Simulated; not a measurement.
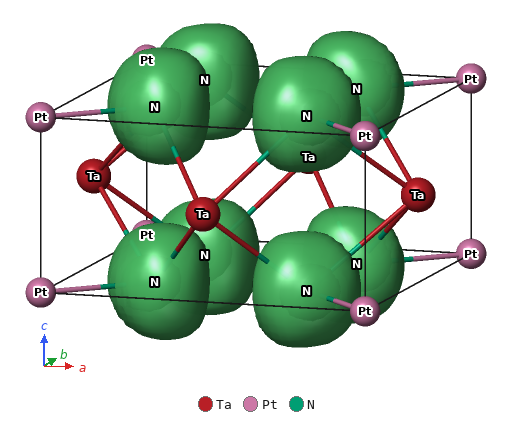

The picture shows: Ta₂PtN₄. Isosurface of the ELF at 0.7 (green), seen slightly off an axis. Core shells and regions of very low density are left out. Sticks mark near contacts.

Space group P4/mmm; a cell that goes back to a database of computed crystals (as listed there, or changed since), not necessarily the ambient phase; started from the K2PdCl4-123 prototype, which need not be the ambient phase.

Method: DFT, r2SCAN+rVV10, plane waves, PAW.

Core electrons are frozen (PAW), and the valence fields are smoothed inside the atomic spheres.

The calculation's input:

```
crystal:
  lattice:
    - [5.2352396966, 0.0, 0.0]
    - [0.0, 5.2352396966, 0.0]
    - [0.0, 0.0, 2.736478073]
  atoms:
    - { symbol: Ta, position: [0.5, 0.0, 0.5] }
    - { symbol: Ta, position: [0.0, 0.5, 0.5] }
    - { symbol: Pt, position: [0.0, 0.0, 0.0] }
    - { symbol: "N", position: [0.2657260847, 0.7342739153, 0.0] }
    - { symbol: "N", position: [0.2657260847, 0.2657260847, 0.0] }
    - { symbol: "N", position: [0.7342739153, 0.7342739153, 0.0] }
    - { symbol: "N", position: [0.7342739153, 0.2657260847, 0.0] }
kpoints:
  mp_grid: { grid: [4, 4, 8] }
hamiltonian:
  xc: r2scan
  dispersion: rvv10
scf:
  occupations: { method: fermi_dirac, width: 0.03 }
relax:
  f_tol: 0.01
  cell: {}
  max_steps: 120
output:
  write_density: true
  write_potential: true
  elf: true
  volumetric_format: npy
```

Command:

```sh
dft run input.yaml --threads 4 --pin off --max-ram 4608MiB --backend cpu --events-out ev --progress --plain --runs-dir out
```

Below, planes, directions and counts refer to the conventional cell (a = 5.25 Å, b = 5.25 Å, c = 2.74 Å, α = 90.00°, β = 90.00°, γ = 90.00°).

The fields are those of the run's last geometry, not of the input's.

Describe the localisation domains.

The surface consists of four regions wrapped around N (the valence shell of each), counted in one cell of 7 atoms. Any copies at cell faces, edges or corners count once. Along the contacts the grid gives the following. Pt–N (1.97 Å): the ELF peaks at about 0.80 in the valence shell of N, 0.6 Å from its nucleus, and is about 0.30 at the midpoint. Ta–N (2.31 Å): the ELF peaks at about 0.85 in the valence shell of N, 0.7 Å from its nucleus, and is about 0.20 at the midpoint; no localised pair shows between them.

The r2SCAN+rVV10 relaxation behind this (7 atoms in its input) took 48 s of wall time on 4 threads of Intel Xeon at 2.5 GHz (Skylake/Cascade Lake), with a peak memory of 0.76 GiB. The host was shared, and the program was a development build.
